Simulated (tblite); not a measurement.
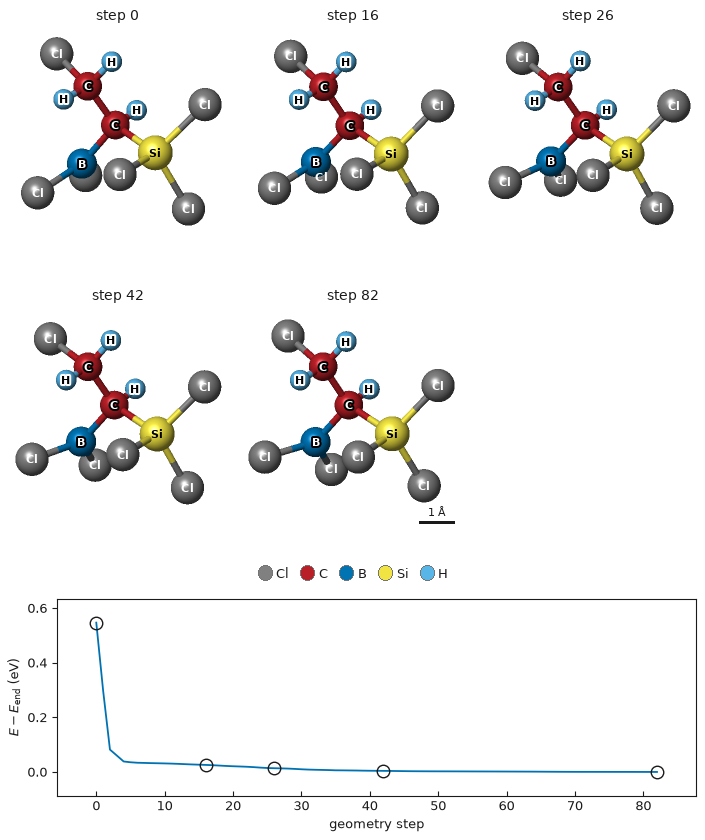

Frames of a relaxation of C₂H₃BCl₆Si, marked on the history of the run. A ball-and-stick model, seen from a free direction.

Level of theory: tblite, GFN2-xTB geometry optimisation, gas phase. 

Question: Describe the path.

Answer: The largest move after the best rigid fit is that of a Cl atom, 0.62 Å. By element the largest moves are Cl 0.62 Å, H 0.08 Å, Si 0.07 Å, C 0.07 Å, B 0.06 Å. Among the contacts that change: B–Cl 1.848 → 1.713 Å, Cl–Si 2.099 → 2.015 Å, C–Si 1.879 → 1.935 Å, C–H 1.122 → 1.089 Å. Among the angles between lasting bonds that change: Cl–C–H 109.5° → 106.6°, C–C–H 109.4° → 112.1°, H–C–H 107.7° → 110.1°. Among other motions, groups turn about B–C by about 25°. The energy falls by 0.547 eV in 82 geometry steps. From step 0 to 16: a Cl atom moves most (0.17 Å), energy −0.521 eV. From step 16 to 26: a Cl atom moves most (0.22 Å), energy −0.012 eV. From step 26 to 42: a Cl atom moves most (0.21 Å), energy −0.010 eV. From step 42 to 82: a Cl atom moves most (0.16 Å), energy −0.004 eV.

```json
{"step": "0", "E − E(0), eV": "0.0000"}
{"step": "1", "E − E(0), eV": "-0.2487"}
{"step": "2", "E − E(0), eV": "-0.4650"}
{"step": "3", "E − E(0), eV": "-0.4866"}
{"step": "4", "E − E(0), eV": "-0.5084"}
{"step": "5", "E − E(0), eV": "-0.5113"}
{"step": "6", "E − E(0), eV": "-0.5131"}
{"step": "7", "E − E(0), eV": "-0.5137"}
{"step": "8", "E − E(0), eV": "-0.5145"}
{"step": "9", "E − E(0), eV": "-0.5150"}
{"step": "10", "E − E(0), eV": "-0.5156"}
{"step": "14", "E − E(0), eV": "-0.5193"}
{"step": "18", "E − E(0), eV": "-0.5234"}
{"step": "21", "E − E(0), eV": "-0.5268"}
{"step": "25", "E − E(0), eV": "-0.5323"}
{"step": "29", "E − E(0), eV": "-0.5356"}
{"step": "33", "E − E(0), eV": "-0.5394"}
{"step": "37", "E − E(0), eV": "-0.5413"}
{"step": "40", "E − E(0), eV": "-0.5424"}
{"step": "44", "E − E(0), eV": "-0.5434"}
{"step": "48", "E − E(0), eV": "-0.5444"}
{"step": "52", "E − E(0), eV": "-0.5447"}
{"step": "55", "E − E(0), eV": "-0.5449"}
{"step": "59", "E − E(0), eV": "-0.5452"}
{"step": "63", "E − E(0), eV": "-0.5456"}
{"step": "67", "E − E(0), eV": "-0.5461"}
{"step": "71", "E − E(0), eV": "-0.5464"}
{"step": "74", "E − E(0), eV": "-0.5465"}
{"step": "78", "E − E(0), eV": "-0.5466"}
{"step": "82", "E − E(0), eV": "-0.5468"}
```

Time and hardware: the GFN2-xTB geometry optimisation behind this (13 atoms in its input) took 1.3 s of wall time on one thread of Arm Neoverse V1, with a peak memory of 0.18 GiB. The host was shared with other jobs.
